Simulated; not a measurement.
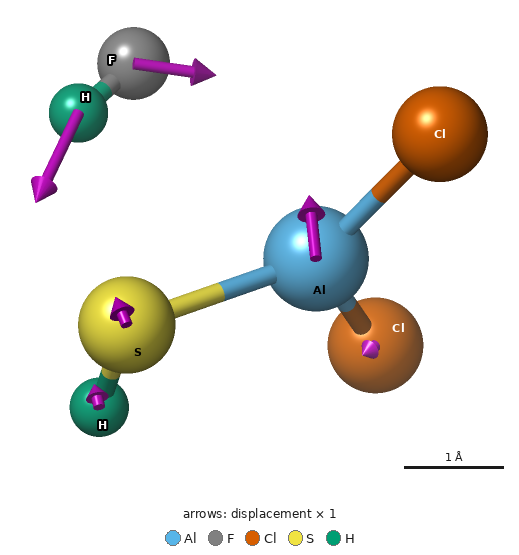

A relaxation of AlH2SCl2F. The starting structure is drawn; purple arrows show the displacements, at their true length. The two geometries are superimposed by the best rigid fit.

A ball-and-stick model, seen face on.

The run was meant to prepare an end point of a later path (reaction) calculation, from a guessed geometry; whether the relaxed structure still is that end point isn't judged here.

Computed with RKS PBE-D4/def2-SVP. Settings: no spin polarisation; force threshold 0.03 eV/Å; at most 50 steps.

Atoms of which element are displaced furthest, and by how much?

Hydrogen: up to 1.20 Å, against 0.86 Å for fluorine.

What happened in the run?

The energy falls by 106.3 kJ/mol in 17 accepted moves (19 points after the start). The largest force component goes from 0.59 to 0.027 eV/Å. The line search rejected the trial steps at points 5, 15 of the run, counted from 0. An H atom moves most after the best rigid fit: 1.20 Å. By element the largest moves are H 1.20 Å, F 0.86 Å, Al 0.77 Å, S 0.35 Å, Cl 0.23 Å. Some distances before and after: F–H 0.936 → 2.625 Å, H–S 2.595 → 1.367 Å, Al–F 2.876 → 1.685 Å, Al–S 2.245 → 2.526 Å. New bonds form, among them: Al–F (2.88 → 1.69 Å), H–S (2.60 → 1.37 Å). Bonds break, among them: F–H (0.94 → 2.63 Å). Among the angles between lasting bonds that change: Cl–Al–S 119.2° → 99.5°, Cl–Al–S 117.7° → 103.3°, Cl–Al–Cl 122.4° → 119.6°. Cost: 66 s on 2 threads of Arm Neoverse N1, with other jobs on the host, peak memory 0.15 GiB.

Limits of the set-up: the start holds two separate molecules, 2.6 Å apart at their closest, whose relative position is a soft coordinate.
